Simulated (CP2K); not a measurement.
# 3-cyanopyridine: N 1s absorption

The N K edge of one free molecule of 3-cyanopyridine (C₆H₄N₂), computed by linear-response time-dependent DFT in CP2K (PBE with 45 % exact exchange, aug-cc-pVDZ basis) at a relaxed geometry; the core level is corrected by the GW2X method. Each line is drawn as a Gaussian of 0.6 eV full width. Dashed lines mark the ionisation thresholds.

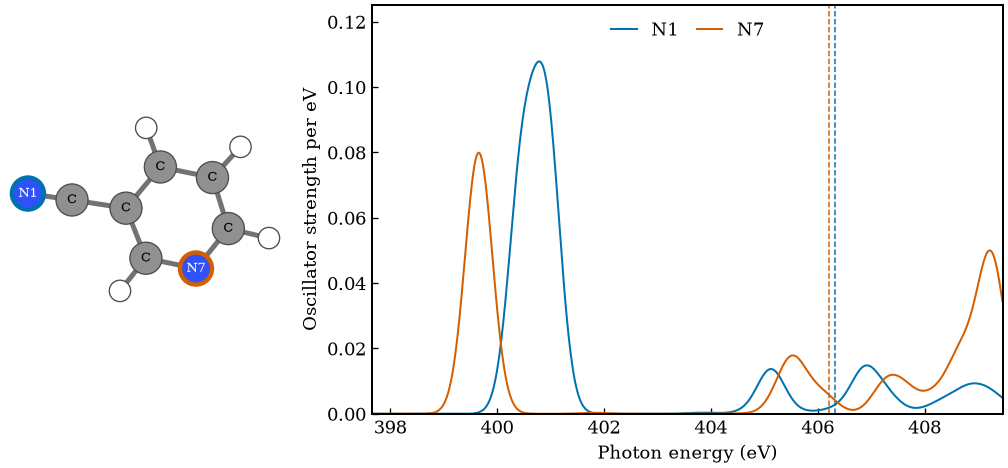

## Exercises

1. Which N atom has its first maximum at the lowest photon energy?
2. How far apart are the first maxima of N7 and N1?

## Answers

1. N7 (bonded to two C), at 399.7 eV.
2. 1.1 eV.

Their ionisation energies agree to within 0.2 eV. Vibrations are left out, and the scale can be off by about 1 eV. Past the threshold the finite basis replaces the continuum by separate lines, which shouldn't be read one by one.

Measured cost: 33 s on 2 threads of Arm Neoverse V2, shared host (CP2K, core-level spectrum, PBEh(45%), all-electron, C6H4N2, 12 atoms, basis aug-cc-pVDZ).
